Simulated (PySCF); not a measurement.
Input

```
from pyscf import gto, dft

molecule = gto.M(
    atom='''
C      2.526479    -0.249469     0.251980
Br     0.289327     1.920305     0.198667
Si     0.820508    -0.595200    -0.129372
Si     2.711486     1.381270     0.946150
H      3.312193    -1.015475     0.278084
''',
    charge=0,
    verbose=3,
    max_memory=3720,
    basis='def2-tzvpd',
)

mf = dft.RKS(molecule)
mf.xc = 'pbe0'
mf = mf.density_fit(auxbasis='def2-universal-jkfit')
mf.max_cycle = 100
mf.conv_tol = 1e-09
mf.grids.level = 3
mf.kernel()
if not mf.converged:
    mf = mf.newton().run(mf.mo_coeff, mf.mo_occ)

e_tot = mf.e_tot
print('Final energy', e_tot)
grad = mf.nuc_grad_method().kernel()
dip = mf.dip_moment()
pop, q = mf.mulliken_pop()
```

Command:

```sh
OMP_NUM_THREADS=2 python job.py
```

Geometry: B3LYP-D3(BJ)/def2-SVP.

These are results of PySCF, Gaussian-basis quantum chemistry of an isolated molecule with PySCF, energy and nuclear gradient, functional PBE0, not measurements.

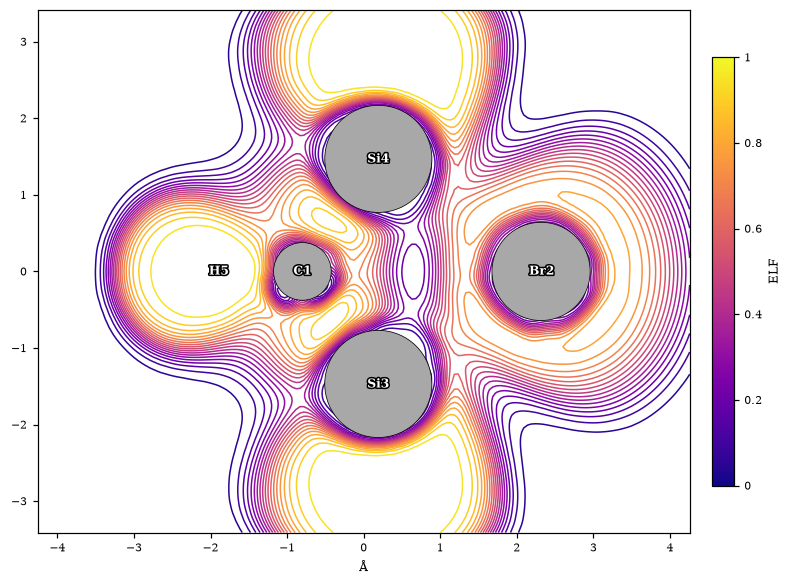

CHBrSi2. ELF on the molecular plane. Grey discs cover the atomic cores.

Describe what can be read from this map.

Answer.
- Atoms in the plane: C, Br, Si and H.
- C–Si (1.78 Å): the ELF peaks at about 0.90 between the atoms, as expected for a covalent bond.
- Si–Br (2.59 Å): the ELF peaks at about 0.80 between the atoms (a polar covalent bond).
- C–H (1.10 Å): the ELF climbs to about 1 towards the hydrogen, as it does in any bond to H: an ordinary covalent bond to hydrogen.
- The ELF also peaks beside Si3, Br2 and Si4, away from the bonds: lone-pair regions.

Run time: the PySCF run behind this (5 atoms in its input) took 21 s of wall time on 2 threads of Arm Neoverse V1. The host was shared with other jobs, which can slow a run.
